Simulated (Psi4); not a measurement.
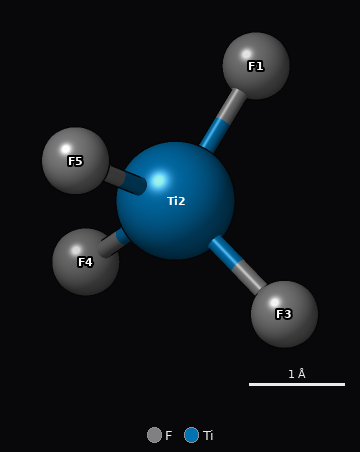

**Figure 1.** The input geometry (ball-and-stick view, seen at a tilt; atoms are numbered from 1 in the order of the input). Sticks mark near contacts. Bond lengths as drawn: F–Ti 1.74 Å.

Excited-state calculation, with input and output: TiF4

- system: TiF4
- method: TDHF/cc-pVTZ, RHF (Psi4 1.11)

The geometry comes from this level: PBE0-D4/def2-TZVP.

### Input (input.inp)
```python
memory 1.6 GB

molecule {
  0 1
  F      0.175050    -0.756690     1.556510
  Ti    -0.000010     0.000040     0.000020
  F     -1.250130     1.207040     0.079520
  F     -0.427660    -1.200750    -1.183680
  F      1.502740     0.750380    -0.452370
  units angstrom
  symmetry c1
}

set basis cc-pVTZ
set puream true
set scf_type df
set save_jk true

from psi4.driver.procrouting.response.scf_response import tdscf_excitations
E, wfn = energy("hf", return_wfn=True)
states = tdscf_excitations(wfn, states=4, tda=False)
print_variables()
```

Run as:
```bash
psi4 -i input.inp -o input.out -n 1
```

### What the program printed
```
Psi4 1.11 release

   => Loading Basis Set <=

    Name: CC-PVTZ
    Role: ORBITAL
    Keyword: BASIS

         ---------------------------------------------------------
                                   SCF
                              RHF Reference
                        1 Threads,   1525 MiB Core
         ---------------------------------------------------------

  ==> Geometry <==

    Molecular point group: c1
    Full point group: C1

    Geometry (in Angstrom), charge = 0, multiplicity = 1:

       Center              X                  Y                   Z               Mass
    ------------   -----------------  -----------------  -----------------  -----------------
         F            0.175053868593    -0.756702408668     1.556505328518    18.998403162730
         TI          -0.000006131407     0.000027591332     0.000015328518    47.947941980000
         F           -1.250126131407     1.207027591332     0.079515328518    18.998403162730
         F           -0.427656131407    -1.200762408668    -1.183684671482    18.998403162730
         F            1.502743868593     0.750367591332    -0.452374671482    18.998403162730

  Running in c1 symmetry.

  Rotational constants: A =      0.10997  B =      0.10996  C =      0.10996 [cm^-1]
  Rotational constants: A =   3296.91328  B =   3296.57863  C =   3296.41101 [MHz]
  Nuclear repulsion =  331.469148447918371

  Charge       = 0
  Multiplicity = 1
  Electrons    = 58
  Nalpha       = 29
  Nbeta        = 29

  ==> Algorithm <==

  SCF Algorithm Type is DF.
  DIIS enabled.
  MOM disabled.
  Fractional occupation disabled.
  Guess Type is SAD.
  Energy threshold   = 1.00e-06
  Density threshold  = 1.00e-06
  Integral threshold = 1.00e-12

  ==> Primary Basis <==

  Basis Set: CC-PVTZ
    Blend: CC-PVTZ
    Number of shells: 60
    Number of basis functions: 188
    Number of Cartesian functions: 224
    Spherical Harmonics?: true
    Max angular momentum: 4

   => Loading Basis Set <=

    Name: (CC-PVTZ AUX)
    Role: JKFIT
    Keyword: DF_BASIS_SCF

  ==> Integral Setup <==

  DFHelper Memory: AOs need 0.160 GiB; user supplied 1.118 GiB.
  SCF_SUBTYPE=INCORE selected. In-core MEM_DF algorithm will be used.
  Using in-core AOs.

  ==> MemDFJK: Density-Fitted J/K Matrices <==

    J tasked:                   Yes
    K tasked:                   Yes
    wK tasked:                   No
    Memory [MiB]:              1144
    Algorithm:                 Core
    Schwarz Cutoff:           1E-12
    Mask sparsity (%):       3.6781
    Fitting Condition:        1E-10

   => Auxiliary Basis Set <=

  Basis Set: (CC-PVTZ AUX)
    Blend: CC-PVTZ-JKFIT + DEF2-UNIVERSAL-JKFIT
    Number of shells: 158
    Number of basis functions: 580
    Number of Cartesian functions: 761
    Spherical Harmonics?: true
    Max angular momentum: 6

  Minimum eigenvalue in the overlap matrix is 7.0237995599E-05.
  Reciprocal condition number of the overlap matrix is 1.6272661788E-05.
    Using symmetric orthogonalization.

  ==> Pre-Iterations <==

  SCF Guess: Superposition of Atomic Densities via on-the-fly atomic UHF (no occupation information).

   -------------------------
    Irrep   Nso     Nmo
   -------------------------
     A        188     188
   -------------------------
    Total     188     188
   -------------------------

  ==> Iterations <==

                           Total Energy        Delta E     RMS |[F,P]|

   @DF-RHF iter SAD: -1244.31307756545561   -1.24431e+03   0.00000e+00
   @DF-RHF iter   1: -1246.28752707556532   -1.97445e+00   5.27744e-03 DIIS/ADIIS
   @DF-RHF iter   2: -1246.20800658970938    7.95205e-02   6.32095e-03 DIIS/ADIIS
   @DF-RHF iter   3: -1246.61440518472682   -4.06399e-01   3.43630e-04 DIIS/ADIIS
   @DF-RHF iter   4: -1246.61570806267969   -1.30288e-03   8.35723e-05 DIIS
   @DF-RHF iter   5: -1246.61587600607459   -1.67943e-04   2.52988e-05 DIIS
   @DF-RHF iter   6: -1246.61590383636235   -2.78303e-05   6.17628e-06 DIIS
   @DF-RHF iter   7: -1246.61590606891400   -2.23255e-06   1.90539e-06 DIIS
   @DF-RHF iter   8: -1246.61590623504844   -1.66134e-07   2.14975e-07 DIIS
  Energy and wave function converged.

  ==> Post-Iterations <==

    Orbital Energies [Eh]
    ---------------------

    Doubly Occupied:

       1A   -183.540342     2A    -26.321827     3A    -26.321826
       4A    -26.321824     5A    -26.321821     6A    -21.746148
       7A    -18.109577     8A    -18.109576     9A    -18.109576
      10A     -3.137032    11A     -2.063392    12A     -2.063388
      13A     -2.063387    14A     -1.596904    15A     -1.575458
      16A     -1.575455    17A     -1.575451    18A     -0.723503
      19A     -0.723501    20A     -0.723493    21A     -0.710785
      22A     -0.710775    23A     -0.704608    24A     -0.680635
      25A     -0.680633    26A     -0.680632    27A     -0.660927
      28A     -0.660925    29A     -0.660924

    Virtual:

      30A      0.042175    31A      0.055995    32A      0.056005
      33A      0.072050    34A      0.072053    35A      0.072056
      36A      0.087299    37A      0.087315    38A      0.087319
      39A      0.177947    40A      0.182320    41A      0.182328
      42A      0.186640    43A      0.186645    44A      0.186647
      45A      0.289825    46A      0.289832    47A      0.289851
      48A      0.507645    49A      0.607382    50A      0.607394
      51A      0.607403    52A      0.695919    53A      0.695951
      54A      0.723311    55A      0.723324    56A      0.723368
      57A      0.917803    58A      0.975194    59A      0.975196
      60A      0.975201    61A      1.007100    62A      1.007120
      63A      1.007134    64A      1.089640    65A      1.089661
      66A      1.089691    67A      1.134640    68A      1.134676
      69A      1.134685    70A      1.204193    71A      1.204227
      72A      1.374344    73A      1.374417    74A      1.374457
      75A      1.540523    76A      1.770572    77A      1.839545
      78A      1.839552    79A      1.839560    80A      2.049851
      81A      2.049872    82A      2.132395    83A      2.132408
      84A      2.132443    85A      2.146645    86A      2.146651
      87A      2.146664    88A      2.219441    89A      2.219483
      90A      2.219517    91A      2.235642    92A      2.301702
      93A      2.301707    94A      2.427444    95A      2.427453
      96A      2.427494    97A      2.604083    98A      2.604131
      99A      2.604175   100A      2.658477   101A      2.658515
     102A      2.658677   103A      2.732770   104A      2.732906
     105A      2.879641   106A      3.425660   107A      3.425696
     108A      3.425720   109A      3.462240   110A      3.462391
     111A      3.534701   112A      3.534733   113A      3.534759
     114A      3.702800   115A      3.752561   116A      3.752571
     117A      3.752583   118A      3.834839   119A      3.834846
     120A      3.834849   121A      3.922300   122A      3.922313
     123A      3.922322   124A      3.998308   125A      5.222782
     126A      5.222795   127A      5.222808   128A      5.232340
     129A      5.232388   130A      5.232398   131A      5.254899
     132A      5.254903   133A      5.749513   134A      5.780697
     135A      5.780705   136A      5.780724   137A      7.353977
     138A      7.353979   139A      7.353980   140A      7.358525
     141A      7.358526   142A      7.358527   143A      7.359007
     144A      7.376294   145A      7.378433   146A      7.378439
     147A      7.378442   148A      7.378445   149A      7.378459
     150A      7.415291   151A      7.415292   152A      7.415293
     153A      7.447957   154A      7.447982   155A      7.447989
     156A      7.503165   157A      7.503221   158A      7.525886
     159A      7.525917   160A      7.525941   161A      7.571628
     162A      7.694498   163A      7.694514   164A      7.694537
     165A      8.859403   166A      8.859414   167A      8.859418
     168A      8.889939   169A      8.889941   170A      8.924650
     171A      8.924657   172A      8.924665   173A      9.178210
     174A      9.178243   175A      9.225459   176A      9.225474
     177A      9.225538   178A      9.262774   179A      9.338579
     180A      9.338597   181A      9.338618   182A      9.427546
     183A      9.427552   184A      9.427582   185A     12.329434
     186A     12.329532   187A     12.329757   188A     12.333279

    Final Occupation by Irrep:
              A
    DOCC [    29 ]
    NA   [    29 ]
    NB   [    29 ]

  @DF-RHF Final Energy: -1246.61590623504844

   => Energetics <=

    Nuclear Repulsion Energy =            331.4691484479183714
    One-Electron Energy =               -2378.4214060184776827
    Two-Electron Energy =                 800.3363513355109262
    Total Energy =                      -1246.6159062350484419

Computation Completed

Properties will be evaluated at   0.000000,   0.000000,   0.000000 [a0]

Properties computed using the SCF density matrix

 Multipole Moments:

 ------------------------------------------------------------------------------------
     Multipole            Electronic (a.u.)      Nuclear  (a.u.)        Total (a.u.)
 ------------------------------------------------------------------------------------

 L = 1.  Multiply by 2.5417464519 to convert [e a0] to [Debye]
 Dipole X            :         -0.0000289            0.0000083           -0.0000207
 Dipole Y            :          0.0001900           -0.0000372            0.0001528
 Dipole Z            :          0.0001004           -0.0000207            0.0000797
 Magnitude           :                                                    0.0001735

 ------------------------------------------------------------------------------------

	total time  =         21 seconds =       0.35 minutes

******************************************************************************************
**********                               WARNING                                **********
**********       The names of excited state variables changed between 1.5       **********
**********     and 1.6. For a quick solution, remove the symmetry specifier     **********
**********   from the variable name. For full details, see 'Notes on Psivars'   **********
**********                        in the documentation.                         **********
******************************************************************************************

         ---------------------------------------------------------
                         TDSCF excitation energies
         ---------------------------------------------------------

  ==> Options <==

     Residual threshold  : 1.0000e-04
     Initial guess       : denominators
     Reference           : RHF
     Solver type         : RPA (Hamiltonian)

  ==> Requested Excitations <==

      4 singlet states with A symmetry

  ==> Seeking the lowest 4 singlet states with A symmetry

                        Generalized Hamiltonian Solver

  ==> Options <==

    Max number of iterations        = 60
    Eigenvector tolerance           = 1.0000e-04
    Max number of expansion vectors = 800

  => Iterations <=
                              Max[D[value]]     Max[|R|]   # vectors
  HamiltonianSolver iter   1:   4.48374e-01  3.36262e-01     16
  HamiltonianSolver iter   2:   2.19678e-02  1.53726e-01     24
  HamiltonianSolver iter   3:   9.94072e-03  1.31208e-01     32
  HamiltonianSolver iter   4:   3.25329e-03  6.59159e-02     40
  HamiltonianSolver iter   5:   1.55896e-03  7.83511e-02     48
  HamiltonianSolver iter   6:   1.98136e-03  9.76533e-02     56
  HamiltonianSolver iter   7:   3.03655e-03  1.13121e-01     64
  HamiltonianSolver iter   8:   9.17655e-04  4.95210e-02     72
  HamiltonianSolver iter   9:   3.82643e-04  3.51576e-02     80
  HamiltonianSolver iter  10:   1.94280e-03  1.32500e-01     88
  HamiltonianSolver iter  11:   1.80085e-03  6.51818e-02     96
  HamiltonianSolver iter  12:   5.12951e-04  3.02052e-02    104
  HamiltonianSolver iter  13:   1.02855e-04  1.04529e-02    112
  HamiltonianSolver iter  14:   1.27710e-05  4.81964e-03    120
  HamiltonianSolver iter  15:   4.64385e-06  2.74499e-03    128
  HamiltonianSolver iter  16:   1.01038e-06  1.67896e-03    136
  HamiltonianSolver iter  17:   3.89192e-07  1.06262e-03    144
  HamiltonianSolver iter  18:   3.14280e-07  1.40327e-03    152
  HamiltonianSolver iter  19:   2.49993e-07  8.32664e-04    158
  HamiltonianSolver iter  20:   1.07408e-07  7.05498e-04    164
  HamiltonianSolver iter  21:   8.22688e-08  5.66489e-04    170
  HamiltonianSolver iter  22:   5.40907e-08  4.04250e-04    176
  HamiltonianSolver iter  23:   1.81712e-08  2.12126e-04    182
  HamiltonianSolver iter  24:   6.17448e-09  1.42627e-04    188
  HamiltonianSolver iter  25:   2.40142e-09  7.54602e-05    194      Converged

******************************************************************************************
**********                               WARNING                                **********
**********  Length-gauge rotatory strengths are **NOT** gauge-origin invariant  **********
******************************************************************************************

                                    Excitation Energy         Total Energy        Oscillator Strength             Rotatory Strength
     #   Sym: GS->ES (Trans)        au              eV              au          au (length)    au (velocity)    au (length)    au (velocity)
    ---- -------------------- --------------- --------------- --------------- --------------- --------------- --------------- ---------------
     1        A->A (1 A)       0.40038         10.89492       -1246.21553      0.0000          0.0000         -0.0000         -0.0000
     2        A->A (1 A)       0.40039         10.89512       -1246.21552      0.0000          0.0000          0.0000          0.0000
     3        A->A (1 A)       0.40039         10.89517       -1246.21552      0.0000          0.0000         -0.0000         -0.0000
     4        A->A (1 A)       0.40261         10.95569       -1246.21329      0.0000          0.0000         -0.0000         -0.0000

Contributing excitations and de-excitations
Only contributions with abs(coeff) > 1.00e-01 will be printed:

Excited State    1 (1 A):   0.40038 au   113.80 nm f = 0.0000
  Sums of squares: Xssq =  1.003088e+00; Yssq =  3.087967e-03; Xssq - Yssq =  1.000000e+00
     18a  ->  37a    -0.150963 ( 2.279%)
     18a  ->  38a    -0.125291 ( 1.570%)
     19a  ->  37a    -0.125683 ( 1.580%)
     19a  ->  38a     0.148202 ( 2.196%)
     20a  ->  31a    -0.532556 (28.362%)
     24a  ->  31a    -0.701788 (49.251%)
     27a  ->  32a     0.137049 ( 1.878%)
     28a  ->  38a    -0.114430 ( 1.309%)
     29a  ->  37a     0.111806 ( 1.250%)

Excited State    2 (1 A):   0.40039 au   113.80 nm f = 0.0000
  Sums of squares: Xssq =  1.003087e+00; Yssq =  3.087331e-03; Xssq - Yssq =  1.000000e+00
     18a  ->  32a    -0.296013 ( 8.762%)
     18a  ->  36a    -0.197612 ( 3.905%)
     19a  ->  31a    -0.295890 ( 8.755%)
     19a  ->  32a     0.332429 (11.051%)
     20a  ->  37a    -0.114358 ( 1.308%)
     20a  ->  38a     0.161356 ( 2.604%)
     24a  ->  38a     0.111942 ( 1.253%)
     25a  ->  31a    -0.383876 (14.736%)
     25a  ->  32a     0.400989 (16.079%)
     26a  ->  32a    -0.432783 (18.730%)
     26a  ->  36a    -0.135735 ( 1.842%)
     27a  ->  38a     0.121854 ( 1.485%)
     28a  ->  31a     0.117825 ( 1.388%)
     29a  ->  36a    -0.129163 ( 1.668%)

Excited State    3 (1 A):   0.40039 au   113.80 nm f = 0.0000
  Sums of squares: Xssq =  1.003087e+00; Yssq =  3.087091e-03; Xssq - Yssq =  1.000000e+00
     18a  ->  31a    -0.239124 ( 5.718%)
     18a  ->  32a    -0.375183 (14.076%)
     19a  ->  32a    -0.297687 ( 8.862%)
     19a  ->  36a     0.193576 ( 3.747%)
     20a  ->  37a    -0.161341 ( 2.603%)
     20a  ->  38a    -0.111135 ( 1.235%)
     24a  ->  37a    -0.113671 ( 1.292%)
     25a  ->  32a    -0.437595 (19.149%)
     25a  ->  36a     0.133582 ( 1.784%)
     26a  ->  31a    -0.310604 ( 9.647%)
     26a  ->  32a    -0.455690 (20.765%)
     27a  ->  37a     0.127923 ( 1.636%)
     28a  ->  36a     0.128251 ( 1.645%)
     29a  ->  31a     0.129416 ( 1.675%)

Excited State    4 (1 A):   0.40261 au   113.17 nm f = 0.0000
  Sums of squares: Xssq =  1.002186e+00; Yssq =  2.186327e-03; Xssq - Yssq =  1.000000e+00
     21a  ->  37a     0.106712 ( 1.139%)
     21a  ->  38a    -0.166126 ( 2.760%)
     24a  ->  37a    -0.117824 ( 1.388%)
     26a  ->  32a     0.154546 ( 2.388%)
     27a  ->  31a    -0.345273 (11.921%)
     27a  ->  32a     0.127968 ( 1.638%)
     28a  ->  31a     0.354805 (12.589%)
     29a  ->  31a     0.661039 (43.697%)
     29a  ->  32a    -0.378636 (14.337%)

******************************************************************************************
**********                               WARNING                                **********
**********       The names of excited state variables changed between 1.5       **********
**********     and 1.6. For a quick solution, remove the symmetry specifier     **********
**********   from the variable name. For full details, see 'Notes on Psivars'   **********
**********                        in the documentation.                         **********
******************************************************************************************

  Variable Map:
  ----------------------------------------------------------------------------
  "CURRENT ENERGY"           =>   -1246.615906235048
  "CURRENT REFERENCE ENERGY" =>   -1246.615906235048
  "DD SOLVATION ENERGY"      =>       0.000000000000
  "HF KINETIC ENERGY"        =>    1246.496189836082
  "HF POTENTIAL ENERGY"      =>   -2493.112096071131
  "HF TOTAL ENERGY"          =>   -1246.615906235048
  "HF VIRIAL RATIO"          =>       2.000096042330
  "NUCLEAR REPULSION ENERGY" =>     331.469148447918
  "ONE-ELECTRON ENERGY"      =>   -2378.421406018478
  "PCM POLARIZATION ENERGY"  =>       0.000000000000
  "PE ENERGY"                =>       0.000000000000
  "SCF ITERATION ENERGY"     =>   -1246.615906235048
  "SCF ITERATIONS"           =>       8.000000000000
  "SCF TOTAL ENERGY"         =>   -1246.615906235048
  "TWO-ELECTRON ENERGY"      =>     800.336351335511

  Array Variable Map:
  ----------------------------------------------------------------------------
  "CURRENT DIPOLE"           =>      -0.000020664183 ... 0.000079693318 1 by 3
  "SCF DIPOLE"               =>      -0.000020664183 ... 0.000079693318 1 by 3
  "SCF TOTAL ENERGIES"       =>   -1244.313077565456 ... -1246.615906235048 1 by 9

    Psi4 run time: 0:00:50.71
```

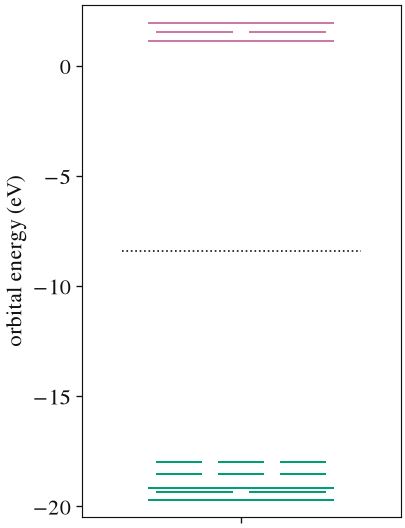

**Figure 2.** Orbital energies near the frontier; the dotted line parts filled from empty levels, and levels within 0.02 eV of each other stand side by side. Highest filled −17.98 eV, lowest empty 1.15 eV, 19.13 eV apart.

### Results in brief

```csv
quantity,value
outcome,converged
total energy,−1246.615906 hartree
basis functions,188
HOMO,−17.98 eV
LUMO,1.15 eV
dipole moment,0.00 D
lowest excitation,10.89 eV
hardware,"1 thread of Intel Xeon @ 2.50GHz (Skylake/Cascade Lake), 12 GiB of memory available, shared host"
wall time,52 s
peak memory,0.86 GiB
```
